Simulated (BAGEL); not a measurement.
**One shape, several levels: triplet GaBNH5**

Aim: a comparison of 3 runs (ROHF/6-31G*, ROHF/def2-SVP, UHF/def2-SVP) of triplet GaBNH5. 

Program for the calculation: BAGEL 1.2.2.

6 further runs of the same task are left out: 6 that didn't finish.

**1. The system as given**

The species is GaBNH5 (8 atoms), meant as a triplet with charge 0. SMILES of the parent species: `B[NH][GaH2]`. The coordinates come from a PBE0-D4/def2-TZVP relaxation. That shape belongs to the parent species and isn't relaxed for this state.

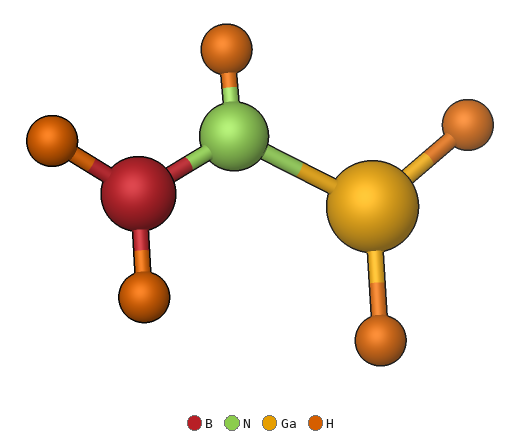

Viewed from a chosen angle; boron red, nitrogen green, gallium amber, hydrogen orange.

**2. A single-point energy at ROHF/6-31G(d) (density fitting with qzvpp-jkfit, spherical functions) (run 1)**

File job.json:

```json
{ "bagel": [

{
  "title": "molecule",
  "basis": "6-31gs.json",
  "df_basis": "qzvpp-jkfit",
  "angstrom": true,
  "geometry": [
    { "atom": "B", "xyz": [   -0.727600,    0.943000,   -0.767400 ] },
    { "atom": "N", "xyz": [   -0.464100,    0.159700,    0.362000 ] },
    { "atom": "Ga", "xyz": [    0.966800,   -1.005500,    0.543300 ] },
    { "atom": "H", "xyz": [   -1.682500,    1.670400,   -0.793700 ] },
    { "atom": "H", "xyz": [    0.016800,    0.874300,   -1.707100 ] },
    { "atom": "H", "xyz": [   -1.108300,    0.239100,    1.136500 ] },
    { "atom": "H", "xyz": [    1.936600,   -1.099300,   -0.670500 ] },
    { "atom": "H", "xyz": [    1.062200,   -1.781700,    1.896900 ] }
  ]
},
{ "title": "rohf", "nopen": 2 },
{ "title": "print", "file": "orbitals.molden", "orbitals": true }

]}
```

The basis set 6-31G* is read from a file made from the Basis Set Exchange's data (not shown).

Started as:

```sh
BAGEL_NUM_THREADS=1 BAGEL job.json > job.out
```

The log of the run:

```text
* using 1 threads per process

  ===============================================================
  ===============================================================

  *** Geometry ***

  { "atom" : "B", "xyz" : [     -1.374965,      1.782012,     -1.450176 ] },
  { "atom" : "N", "xyz" : [     -0.877022,      0.301789,      0.684081 ] },
  { "atom" : "Ga", "xyz" : [      1.826987,     -1.900120,      1.026688 ] },
  { "atom" : "H", "xyz" : [     -3.179464,      3.156599,     -1.499876 ] },
  { "atom" : "H", "xyz" : [      0.031747,      1.652188,     -3.225951 ] },
  { "atom" : "H", "xyz" : [     -2.094383,      0.451834,      2.147674 ] },
  { "atom" : "H", "xyz" : [      3.659644,     -2.077376,     -1.267061 ] },
  { "atom" : "H", "xyz" : [      2.007267,     -3.366925,      3.584621 ] },

  Number of auxiliary basis functions:      508

  Since a DF basis is specified, we compute 2- and 3-index integrals:
    o Being stored without compression. Storage requirement is 0.020 GB

  Number of basis functions:       70
  Number of electrons      :       48

    * METHOD: MOLECULE                             0.26

  *** Open-shell HF ***

  === Nuclear Repulsion ===
   158.8014339026

      * DIIS with orbital gradients will be used.

  === ROHF iteration (6-31gs.json) ===
      0      -2004.31860928          0.05640195           0.09
      1      -2004.25608887          0.07376611           0.09
      2      -2004.08696091          0.08007725           0.09
      3      -2004.79651817          0.01780406           0.10
      4      -2004.83636115          0.00439861           0.12
      5      -2004.83966743          0.00207997           0.11
      6      -2004.84251351          0.00100660           0.09
      7      -2004.84483914          0.00053491           0.09
      8      -2004.84589779          0.00025965           0.09
      9      -2004.84587249          0.00021026           0.09
[... 10 lines of this table left out ...]
     20      -2004.84594332          0.00000004           0.09
     21      -2004.84594332          0.00000002           0.09
     22      -2004.84594332          0.00000001           0.09
     23      -2004.84594332          0.00000001           0.09
    * SCF iteration converged.

    * S^2 (ROHF) is 2.0000

    * Permanent dipole moment:
           (    1.991610,    -1.568176,     0.149857) a.u.

    * METHOD: ROHF                                 2.42

    * METHOD: PRINT                                0.01

  ===============================================================
```

Run time: 2.8 s. Hardware: 1 thread of Intel Xeon 6975P-C (Granite Rapids), shared host; peak memory 0.11 GiB.

**3. The energy at ROHF/def2-SVP (density fitting with qzvpp-jkfit) (run 2)**

File calc.json:

```json
{ "bagel" : [

{
  "title" : "molecule",
  "basis" : "svp",
  "df_basis" : "qzvpp-jkfit",
  "angstrom" : "true",
  "geometry" : [
    { "atom" : "B", "xyz" : [      -0.727600,       0.943000,      -0.767400 ] },
    { "atom" : "N", "xyz" : [      -0.464100,       0.159700,       0.362000 ] },
    { "atom" : "Ga", "xyz" : [       0.966800,      -1.005500,       0.543300 ] },
    { "atom" : "H", "xyz" : [      -1.682500,       1.670400,      -0.793700 ] },
    { "atom" : "H", "xyz" : [       0.016800,       0.874300,      -1.707100 ] },
    { "atom" : "H", "xyz" : [      -1.108300,       0.239100,       1.136500 ] },
    { "atom" : "H", "xyz" : [       1.936600,      -1.099300,      -0.670500 ] },
    { "atom" : "H", "xyz" : [       1.062200,      -1.781700,       1.896900 ] }
  ]
},

{ "title" : "rohf", "nopen" : 2 },

{ "title" : "print", "file" : "orbitals.molden", "orbitals" : "true" }

]}
```

Started as:

```sh
BAGEL_NUM_THREADS=1 BAGEL calc.json > calc.out
```

The log of the run:

```text
* using 1 threads per process

  ===============================================================
  ===============================================================

  *** Geometry ***

  { "atom" : "B", "xyz" : [     -1.374965,      1.782012,     -1.450176 ] },
  { "atom" : "N", "xyz" : [     -0.877022,      0.301789,      0.684081 ] },
  { "atom" : "Ga", "xyz" : [      1.826987,     -1.900120,      1.026688 ] },
  { "atom" : "H", "xyz" : [     -3.179464,      3.156599,     -1.499876 ] },
  { "atom" : "H", "xyz" : [      0.031747,      1.652188,     -3.225951 ] },
  { "atom" : "H", "xyz" : [     -2.094383,      0.451834,      2.147674 ] },
  { "atom" : "H", "xyz" : [      3.659644,     -2.077376,     -1.267061 ] },
  { "atom" : "H", "xyz" : [      2.007267,     -3.366925,      3.584621 ] },

  Number of auxiliary basis functions:      508

  Since a DF basis is specified, we compute 2- and 3-index integrals:
    o Being stored without compression. Storage requirement is 0.029 GB

  Number of basis functions:       85
  Number of electrons      :       48

    * METHOD: MOLECULE                             0.20

  *** Open-shell HF ***

  === Nuclear Repulsion ===
   158.8014339026

      * DIIS with orbital gradients will be used.

  === ROHF iteration (svp) ===
      0      -2004.34243638          0.04645315           0.12
      1      -2004.27451049          0.06440023           0.12
      2      -2004.10744602          0.06753971           0.11
      3      -2004.77394289          0.01684124           0.12
      4      -2004.81700873          0.00368669           0.12
      5      -2004.82030985          0.00149206           0.12
      6      -2004.82223539          0.00088403           0.12
      7      -2004.82401529          0.00060788           0.12
      8      -2004.82594482          0.00033492           0.12
      9      -2004.82592061          0.00023503           0.12
[... 12 lines of this table left out ...]
     22      -2004.82618848          0.00000003           0.12
     23      -2004.82618848          0.00000002           0.12
     24      -2004.82618848          0.00000001           0.12
     25      -2004.82618848          0.00000001           0.12
    * SCF iteration converged.

    * S^2 (ROHF) is 2.0000

    * Permanent dipole moment:
           (    1.984160,    -1.556622,     0.138340) a.u.

    * METHOD: ROHF                                 3.23

    * METHOD: PRINT                                0.01

  ===============================================================
```

Wall time 3.6 s (1 thread of Intel Xeon 6975P-C (Granite Rapids), shared host); peak memory 0.13 GiB.

**4. The energy at UHF/def2-SVP (density fitting with qzvpp-jkfit) (run 3)**

File input.json:

```json
{ "bagel": [

{
  "title": "molecule",
  "basis": "svp",
  "df_basis": "qzvpp-jkfit",
  "angstrom": true,
  "geometry": [
    { "atom": "B", "xyz": [   -0.727600,    0.943000,   -0.767400 ] },
    { "atom": "N", "xyz": [   -0.464100,    0.159700,    0.362000 ] },
    { "atom": "Ga", "xyz": [    0.966800,   -1.005500,    0.543300 ] },
    { "atom": "H", "xyz": [   -1.682500,    1.670400,   -0.793700 ] },
    { "atom": "H", "xyz": [    0.016800,    0.874300,   -1.707100 ] },
    { "atom": "H", "xyz": [   -1.108300,    0.239100,    1.136500 ] },
    { "atom": "H", "xyz": [    1.936600,   -1.099300,   -0.670500 ] },
    { "atom": "H", "xyz": [    1.062200,   -1.781700,    1.896900 ] }
  ]
},
{
  "title": "uhf",
  "nopen": 2
},
{
  "title": "print",
  "file": "orbitals.molden",
  "orbitals": true
}

]}
```

Started as:

```sh
BAGEL_NUM_THREADS=1 BAGEL input.json > input.out
```

The log of the run:

```text
* using 1 threads per process

  ===============================================================
  ===============================================================

  *** Geometry ***

  { "atom" : "B", "xyz" : [     -1.374965,      1.782012,     -1.450176 ] },
  { "atom" : "N", "xyz" : [     -0.877022,      0.301789,      0.684081 ] },
  { "atom" : "Ga", "xyz" : [      1.826987,     -1.900120,      1.026688 ] },
  { "atom" : "H", "xyz" : [     -3.179464,      3.156599,     -1.499876 ] },
  { "atom" : "H", "xyz" : [      0.031747,      1.652188,     -3.225951 ] },
  { "atom" : "H", "xyz" : [     -2.094383,      0.451834,      2.147674 ] },
  { "atom" : "H", "xyz" : [      3.659644,     -2.077376,     -1.267061 ] },
  { "atom" : "H", "xyz" : [      2.007267,     -3.366925,      3.584621 ] },

  Number of auxiliary basis functions:      508

  Since a DF basis is specified, we compute 2- and 3-index integrals:
    o Being stored without compression. Storage requirement is 0.029 GB

  Number of basis functions:       85
  Number of electrons      :       48

    * METHOD: MOLECULE                             0.19

  *** Open-shell HF ***

  === Nuclear Repulsion ===
   158.8014339026

      * DIIS with orbital gradients will be used.

  === UHF iteration (svp) ===
      0      -2004.34243638          0.04645315           0.12
      1      -2004.27284395          0.06427616           0.11
      2      -2004.10936694          0.06754830           0.11
      3      -2004.77169260          0.01708654           0.11
      4      -2004.81879811          0.00379771           0.11
      5      -2004.82335827          0.00166184           0.11
      6      -2004.82647249          0.00103191           0.11
      7      -2004.82917609          0.00081291           0.11
      8      -2004.83097411          0.00058986           0.11
      9      -2004.83290541          0.00028122           0.11
[... 13 lines of this table left out ...]
     23      -2004.83311290          0.00000006           0.12
     24      -2004.83311290          0.00000004           0.11
     25      -2004.83311290          0.00000002           0.12
     26      -2004.83311290          0.00000001           0.12
    * SCF iteration converged.

    * S^2 (UHF) is 2.0269

    * Permanent dipole moment:
           (    1.988813,    -1.565343,     0.148342) a.u.

    * METHOD: UHF                                  3.31

    * METHOD: PRINT                                0.01

  ===============================================================
```

It took 3.9 s on 1 thread of Intel Xeon 6975P-C (Granite Rapids), shared host; peak memory 0.13 GiB.

**5. All runs side by side**

```tsv
run	level	energy (Eh)	dipole moment (D)	⟨S²⟩	wall time
1	ROHF/6-31G* (density fitting with qzvpp-jkfit, spherical functions)	-2004.845943	6.45	2.000	2.8 s
2	ROHF/def2-SVP (density fitting with qzvpp-jkfit)	-2004.826188	6.42	2.000	3.6 s
3	UHF/def2-SVP (density fitting with qzvpp-jkfit)	-2004.833113	6.44	2.027	3.9 s
```

**6. What came out**

| quantity | value |
| --- | --- |
| run 3: total energy | -2004.83311 Eh |
| run 3: dipole moment | 6.44 D |
| run 3: ⟨S²⟩ | 2.027 |

What this shows: The dipole moment (its size) runs from 6.42 D (ROHF/def2-SVP) to 6.45 D (ROHF/6-31G*). All runs together took 10 s, the longest 3.9 s.
